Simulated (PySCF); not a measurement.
# C6H10F2: a tour of settings

Which settings matter for C6H10F2 (`C/C=C(/C)CC(F)F`)?

Computed with PySCF 2.14.0, with density-fitted response routines of our own, on a single molecule, in the gas phase or a continuum. Atoms count from 0, in the outputs and in this text.

## 1. The molecule as given

18 atoms, charge 0, multiplicity 1; geometry from: GFN2-xTB.

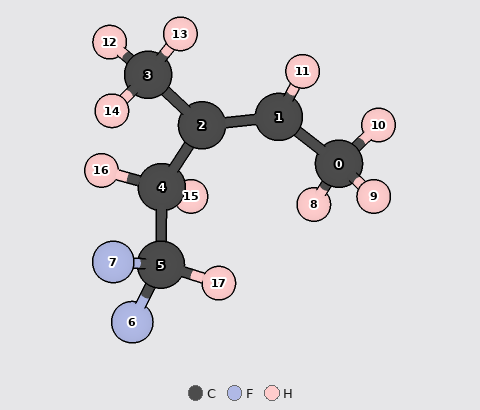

As it starts; carbon dark grey, fluorine light blue, hydrogen pink, atoms numbered.

## 2. Shielding tensors: PBE0/pcSseg-1

The job: settings as JSON, then the geometry in Å.

```
{"job": {"kind": "nmr", "xc": "PBE0", "basis": "pcSseg-1"}, "charge": 0, "multiplicity": 1}
C      2.060667    -0.899504    -0.040685
C      1.348095     0.412830    -0.001272
C      0.064510     0.647314    -0.245945
C     -0.527903     2.020352    -0.144887
C     -0.923590    -0.435259    -0.606787
C     -1.428010    -1.146747     0.641015
F     -2.203854    -2.211564     0.309008
F     -2.216810    -0.331779     1.384056
H      1.437377    -1.704366    -0.418605
H      2.396955    -1.165972     0.961518
H      2.947318    -0.819439    -0.668817
H      1.980318     1.250566     0.263963
H     -0.926156     2.332082    -1.110401
H      0.213879     2.745616     0.177236
H     -1.349389     2.018148     0.570442
H     -0.475961    -1.189121    -1.255133
H     -1.785838    -0.005186    -1.119067
H     -0.620366    -1.511654     1.292704
```

Method: GIAO PBE0/pcSseg-1 NMR shielding, non-relativistic, gas phase.

The run is started by

```sh
> OMP_NUM_THREADS=1 python probes_run.py task.json out
```

The driver reads the jobs from task.json and runs them one after another.

Standard output:

```text
coarse grid: 14888 points
cycle   1  E = -433.6517357192  dE =  9.071e-01  |g| = 7.312e-01  |ddm| = 3.635e+00
cycle   2  E = -433.5906247303  dE =  6.111e-02  |g| = 9.872e-01  |ddm| = 1.075e+00
cycle   3  E = -433.7513490168  dE = -1.607e-01  |g| = 8.069e-02  |ddm| = 6.122e-01
cycle   4  E = -433.7524601667  dE = -1.111e-03  |g| = 3.645e-02  |ddm| = 9.003e-02
cycle   5  E = -433.7527452261  dE = -2.851e-04  |g| = 1.141e-02  |ddm| = 3.959e-02
cycle   6  E = -433.7527734036  dE = -2.818e-05  |g| = 3.820e-03  |ddm| = 1.166e-02
cycle   7  E = -433.7527768746  dE = -3.471e-06  |g| = 4.773e-04  |ddm| = 3.334e-03
final grid: 144176 points
cycle   8  E = -433.8141499707  dE = -6.277e-05  |g| = 9.253e-03  |ddm| = 3.630e-02
cycle   9  E = -433.8141430137  dE =  6.957e-06  |g| = 1.125e-02  |ddm| = 1.697e-02
cycle  10  E = -433.8141704949  dE = -2.748e-05  |g| = 1.374e-03  |ddm| = 9.253e-03
cycle  11  E = -433.8141708025  dE = -3.076e-07  |g| = 3.238e-04  |ddm| = 1.170e-03
cycle  12  E = -433.8141708201  dE = -1.760e-08  |g| = 1.587e-04  |ddm| = 3.545e-04
cycle  13  E = -433.8141708259  dE = -5.807e-09  |g| = 3.155e-05  |ddm| = 1.509e-04
cycle  14  E = -433.8141708261  dE = -2.193e-10  |g| = 6.813e-06  |ddm| = 3.173e-05
converged SCF energy = -433.8141708261

GIAO shielding tensors (ppm)
atom      isotropic    diamagn.    paramagn.     s11        s22        s33       span
  0 C      169.960     249.139     -79.179    155.208    169.722    184.950     29.742
  1 C       56.130     255.563    -199.433    -50.174     74.224    144.340    194.514
  2 C       49.916     262.302    -212.386    -62.991     56.184    156.554    219.545
  3 C      157.597     246.548     -88.951    136.030    150.127    186.633     50.603
  4 C      145.829     249.966    -104.137    126.508    147.056    163.924     37.416
  5 C       62.828     244.495    -181.667     45.738     67.229     75.519     29.781
  6 F      294.372     469.964    -175.592    190.244    331.749    361.124    170.881
  7 F      309.943     473.830    -163.887    217.229    336.531    376.070    158.841
  8 H       29.867      32.051      -2.184     25.462     31.169     32.970      7.508
  9 H       29.937      29.519       0.418     26.171     27.419     36.220     10.048
 10 H       29.929      28.482       1.447     25.630     27.299     36.859     11.229
 11 H       25.908      33.653      -7.744     23.092     25.303     29.329      6.237
 12 H       29.815      29.197       0.618     26.264     27.639     35.542      9.278
 13 H       30.007      30.503      -0.496     26.004     28.644     35.373      9.369
 14 H       29.491      29.891      -0.400     24.898     29.715     33.860      8.962
 15 H       28.793      31.996      -3.202     25.050     29.027     32.303      7.254
 16 H       29.413      31.202      -1.789     26.297     29.389     32.553      6.256
 17 H       25.772      30.389      -4.617     23.563     25.731     28.023      4.461
```

It took 27 s on 1 thread of Intel Xeon Platinum 8488C, shared host; peak memory 0.91 GiB.

Shifts follow as δ = σ(reference) − σ, with reference shieldings (ppm) from runs at the same level and on the same kind of geometry: 1H TMS 31.72, 13C TMS 186.9, 19F CFCl3 170.9. The references are single molecules in the gas phase, so shifts against H2O, NH3, PH3, H3PO4 or CFCl3 are not on the usual liquid scales and can be off by tens of ppm. Atoms listed in one row are averaged.

```
        atoms                           environment  σ (ppm)  δ (ppm)  δ scaled to CDCl3
           C2       fully substituted alkene carbon     49.9    137.0              131.8
           C1                             alkene CH     56.1    130.8              125.7
           C5                  sp3 CH bonded to 2 F     62.8    124.1              119.2
           C4                       allylic sp3 CH2    145.8     41.1               38.2
           C3                 allylic methyl carbon    157.6     29.3               26.7
           C0                 allylic methyl carbon    170.0     17.0               14.6
          H17   hydrogen on an sp3 CH bonded to 2 F    25.77     5.94               5.71
          H11              hydrogen on an alkene CH    25.91     5.81               5.58
     H15, H16        hydrogen on an allylic sp3 CH2    29.10     2.61               2.57
H12, H13, H14  hydrogen on an allylic methyl carbon    29.77     1.95               1.94
  H8, H9, H10  hydrogen on an allylic methyl carbon    29.91     1.81               1.81
       F6, F7               fluorine of a CF2 group    302.2   -131.2                  –
```

The scaled column applies a straight-line fit of computed shieldings to shifts measured in CDCl3, and one for carbons that bear F (root-mean-square error 0.16 ppm for H, 1.9 ppm for C).

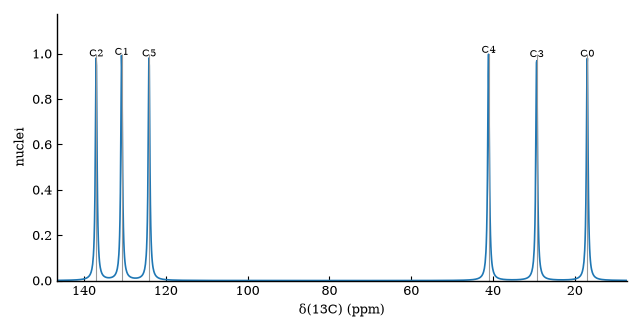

13C lines at the computed shifts, without couplings. Lines are broadened to a width of 0.48 ppm (Lorentzian).

The run also stored atomic charges by several schemes (e):

```
 atoms  Mulliken    IAO  Hirshfeld  ESP fit
    C0     -0.21  -0.43      -0.12    -0.40
    C1     -0.14  -0.16      -0.05    -0.07
    C2     -0.41   0.00       0.00     0.06
    C3     -0.14  -0.42      -0.12    -0.64
    C4     -0.22  -0.30      -0.09    -0.34
    C5      0.53   0.46       0.15     0.44
F6, F7     -0.31  -0.31      -0.11    -0.24
```

IAO charges:

C0 -0.43; C1 -0.16; C2 0.00; C3 -0.42; C4 -0.30; C5 0.46; F6 -0.31; F7 -0.31; H8 0.14; H9 0.15; H10 0.15; H11 0.14; H12 0.15; H13 0.14; H14 0.15; H15 0.16; H16 0.16; H17 0.14

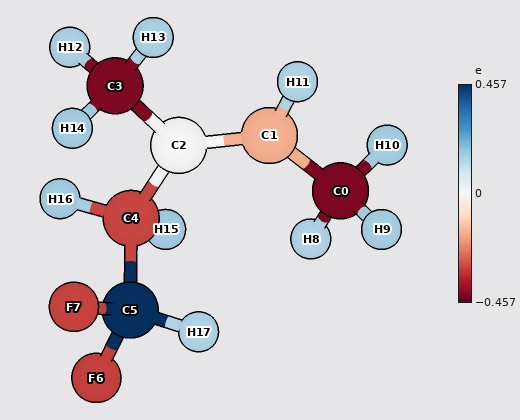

IAO charges, as colours on the atoms.

Mayer bond orders: C0–C1 1.09, C1–C2 1.88, C2–C3 1.07, C2–C4 1.02, C4–C5 1.00, C5–F6 0.94, C5–F7 0.94.

## 3. Excited states and response: PBE0/def2-SVPD

The job, as its differences from that of step 2:

```diff
@@ -1,2 +1,2 @@
-{"job": {"kind": "nmr", "xc": "PBE0", "basis": "pcSseg-1"}, "charge": 0, "multiplicity": 1}
+{"job": {"kind": "uv", "xc": "PBE0", "basis": "def2-SVPD", "nstates": 6, "ntriplets": 2}, "charge": 0, "multiplicity": 1}
 C      2.060667    -0.899504    -0.040685
```

Level: TDDFT PBE0/def2-SVPD, vertical, gas phase, core orbitals frozen in the response.

Standard output:

```text
coarse grid: 14888 points
cycle   1  E = -433.4087656268  dE =  8.376e-01  |g| = 6.825e-01  |ddm| = 7.714e+00
cycle   2  E = -433.3516732266  dE =  5.709e-02  |g| = 9.175e-01  |ddm| = 2.241e+00
cycle   3  E = -433.5013099291  dE = -1.496e-01  |g| = 8.086e-02  |ddm| = 1.153e+00
cycle   4  E = -433.5024306117  dE = -1.121e-03  |g| = 3.418e-02  |ddm| = 1.757e-01
cycle   5  E = -433.5026892398  dE = -2.586e-04  |g| = 1.082e-02  |ddm| = 8.411e-02
cycle   6  E = -433.5027150253  dE = -2.579e-05  |g| = 3.764e-03  |ddm| = 2.610e-02
cycle   7  E = -433.5027184835  dE = -3.458e-06  |g| = 4.617e-04  |ddm| = 9.071e-03
final grid: 144176 points
cycle   8  E = -433.5641798292  dE = -6.729e-05  |g| = 9.132e-03  |ddm| = 2.691e-01
cycle   9  E = -433.5641721643  dE =  7.665e-06  |g| = 1.121e-02  |ddm| = 4.395e-02
cycle  10  E = -433.5642000142  dE = -2.785e-05  |g| = 1.353e-03  |ddm| = 2.051e-02
cycle  11  E = -433.5642003455  dE = -3.313e-07  |g| = 3.083e-04  |ddm| = 2.575e-03
cycle  12  E = -433.5642003618  dE = -1.635e-08  |g| = 1.548e-04  |ddm| = 1.026e-03
cycle  13  E = -433.5642003675  dE = -5.707e-09  |g| = 3.574e-05  |ddm| = 3.361e-04
cycle  14  E = -433.5642003678  dE = -2.958e-10  |g| = 7.068e-06  |ddm| = 1.172e-04
converged SCF energy = -433.5642003678

Static polarisability (au): isotropic 75.376, principal 60.850 75.465 89.811

Singlet excitations
state   eV       nm        f      main configurations
  1   6.5690    188.7   0.02007   H->L+1 0.70, H->L 0.27
  2   7.0587    175.6   0.32247   H->L 0.62, H->L+1 0.20, H->L+2 0.08
  3   7.1353    173.8   0.04306   H->L+2 0.90
  4   7.5454    164.3   0.05385   H->L+3 0.76, H->L+4 0.11
  5   7.6552    162.0   0.00159   H->L+4 0.87, H->L+3 0.10
  6   7.8996    156.9   0.00598   H->L+5 0.90

Triplet excitations (Tamm-Dancoff, eV): 4.2970 6.4949
```

Wall time 44 s (1 thread of Intel Xeon Platinum 8488C, shared host); peak memory 0.95 GiB.

Frontier orbitals and where they lie:

```
orbital      eV                       atoms
 HOMO−3  -10.36   C3 19 %, C2 17 %, C1 16 %
 HOMO−2   -9.84   F7 16 %, C5 14 %, C4 12 %
 HOMO−1   -9.52   C4 17 %, C2 14 %, F6 12 %
   HOMO   -7.10    C1 33 %, C2 31 %, C0 7 %
   LUMO    0.31    C2 27 %, C1 26 %, C0 8 %
 LUMO+1    0.68   C0 18 %, C1 14 %, H10 8 %
 LUMO+2    1.11  C3 21 %, H12 10 %, H13 8 %
```

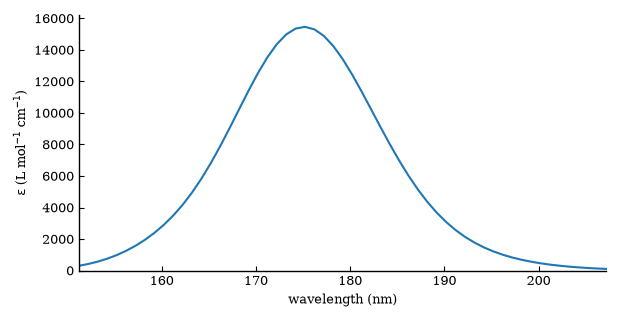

Absorption spectrum: each of the 6 states is a Gaussian band of 0.4 eV half-width at 1/e. Beyond the last state computed it falls off for lack of states.

Ground-state properties from the same run:

```
           property  computed
  dipole moment (D)      2.37
polarisability (Å³)     11.17
 HOMO–LUMO gap (eV)      7.41
      −ε(HOMO) (eV)      7.10
```

[end of part 1 of 3]
